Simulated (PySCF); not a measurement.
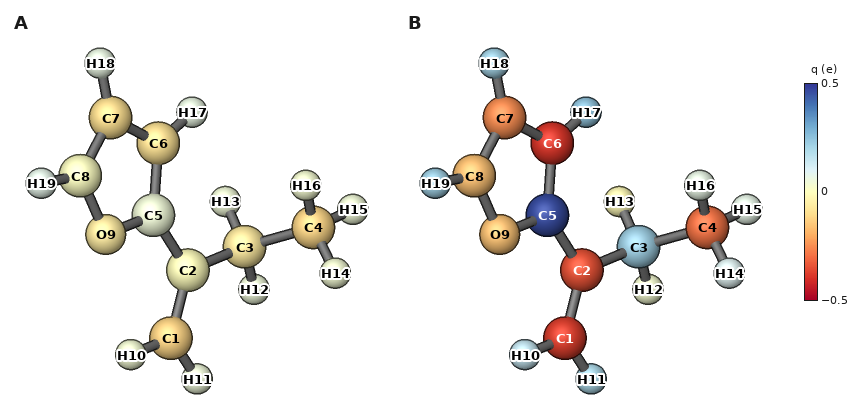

Atomic charges of one calculation by 2 schemes, on one colour scale. The geometry was computed by an optimisation with PBE0-D3(BJ)/def2-SVP. No frequency run is at hand to confirm it as a minimum. Level of theory: PBE0/pcSseg-1 in acetone (IEF-PCM) (PySCF 2.14.0).

The schemes are ESP-fitted, Hirshfeld. Which panel shows which?

Answer. A Hirshfeld, B ESP-fitted.

List the charges (e), one line for each set of equivalent atoms.

```tsv
atom	Hirshfeld	ESP-fitted
C1	−0.12	−0.37
C2	−0.01	−0.34
C3	−0.06	0.22
C4	−0.12	−0.29
C5	0.05	0.46
C6	−0.09	−0.39
C7	−0.09	−0.25
C8	0.01	−0.16
O9	−0.06	−0.15
H10	0.04	0.15
H11	0.05	0.20
H12	0.05	0.03
H13	0.04	−0.02
H14	0.04	0.09
H15	0.04	0.07
H16	0.03	0.07
H17	0.06	0.25
H18	0.07	0.21
H19	0.07	0.22
```

Timing: the PBE0/pcSseg-1 NMR shielding run behind this (19 atoms in its input) took 39 s on one thread of Intel Xeon Platinum 8375C, with a peak memory of 1 GiB. The host was shared with other jobs, which can slow a run.
